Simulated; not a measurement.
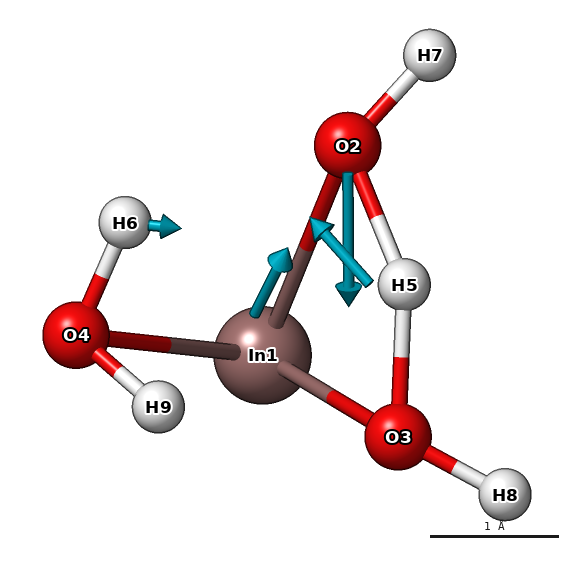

Arrows show the forces on the atoms, 3 Å of arrow for 1 eV/Å; forces under a tenth of the largest aren't drawn. Level of theory: PBE0-D4/def2-SVP.

**On which atom is the force largest, and how large is it?**

On O2: 0.38 eV/Å.

**Which bond do the forces act along most?**

In1–O2, now 2.463 Å: the forces pull its atoms together, so a first step downhill shortens it.

List the force components in the frame of the picture (x right, y up, z towards the viewer), in eV/Å.

```json
{"atom": "In1", "Fx": "0.09", "Fy": "0.18", "Fz": "0.18"}
{"atom": "O2", "Fx": "0.00", "Fy": "−0.35", "Fz": "−0.15"}
{"atom": "O3", "Fx": "0.02", "Fy": "0.00", "Fz": "0.00"}
{"atom": "O4", "Fx": "−0.02", "Fy": "0.02", "Fz": "−0.01"}
{"atom": "H5", "Fx": "−0.16", "Fy": "0.18", "Fz": "−0.04"}
{"atom": "H6", "Fx": "0.09", "Fy": "−0.01", "Fz": "0.01"}
{"atom": "H7", "Fx": "−0.01", "Fy": "−0.01", "Fz": "0.00"}
{"atom": "H8", "Fx": "−0.02", "Fy": "0.02", "Fz": "0.00"}
{"atom": "H9", "Fx": "0.02", "Fy": "−0.02", "Fz": "0.01"}
```

Run time: the PBE0-D4/def2-SVP run behind this (9 atoms in its input) needed 43 s of wall time on 4 threads of Arm Neoverse V2. Command: `dft run in.yaml --threads 4 --pin off --events-out ev --progress --plain --max-ram 9574MiB`. The host was shared with other jobs. The program was a development build.
